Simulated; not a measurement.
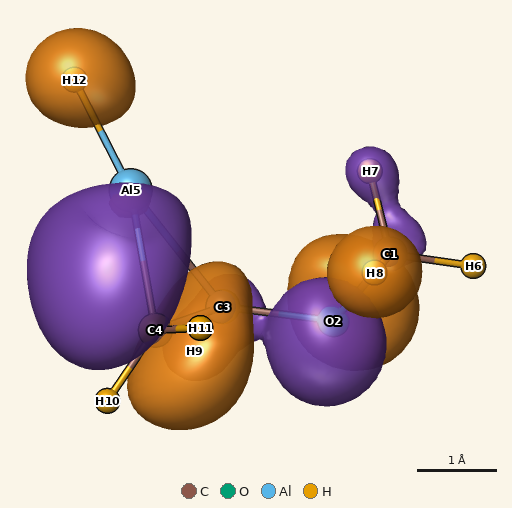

Figure. C₃H₇AlO (SMILES CO[CH]1[CH2][AlH]1). The HOMO−1 at ±0.1 Å⁻³ᐟ² (orange and purple are the two phases), seen across its widest extent.

Method: RKS CAM-B3LYP-D4/6-31G.

```yaml
atoms:
  - { symbol: C, position_ang: [-1.8399, -1.0087, 0.1015] }
  - { symbol: O, position_ang: [-0.7327, -0.4226, -0.5865] }
  - { symbol: C, position_ang: [0.4857, -0.3565, 0.1466] }
  - { symbol: C, position_ang: [0.5908, 0.5146, 1.4415] }
  - { symbol: Al, position_ang: [1.1593, -1.3298, 1.7232] }
  - { symbol: H, position_ang: [-2.6442, -1.1179, -0.6253] }
  - { symbol: H, position_ang: [-1.5642, -2.0026, 0.4933] }
  - { symbol: H, position_ang: [-2.1941, -0.3850, 0.9316] }
  - { symbol: H, position_ang: [1.2575, -0.0865, -0.5750] }
  - { symbol: H, position_ang: [1.1654, 1.4361, 1.3623] }
  - { symbol: H, position_ang: [-0.3772, 0.7221, 1.9101] }
  - { symbol: H, position_ang: [1.6817, -2.4762, 2.6822] }
```

Q: Describe this orbital and give its energy.

A: By Hirshfeld shares it lies mainly on O2 (about 35 %), C4 (about 30 %), Al5 (about 10 %) and C3 (about 10 %). Its energy is −7.96 eV.

The CAM-B3LYP-D4/6-31G relaxation behind this (12 atoms in its input) took 62 s (wall time) on one thread of Arm Neoverse V1, with a peak memory of 0.17 GiB. Launch command: `dft run input.yaml --threads 1 --pin off --max-ram 2048MiB --backend cpu --events-out ev --progress --plain --runs-dir out`. The host was shared, so the time is rough. The program was a development build.
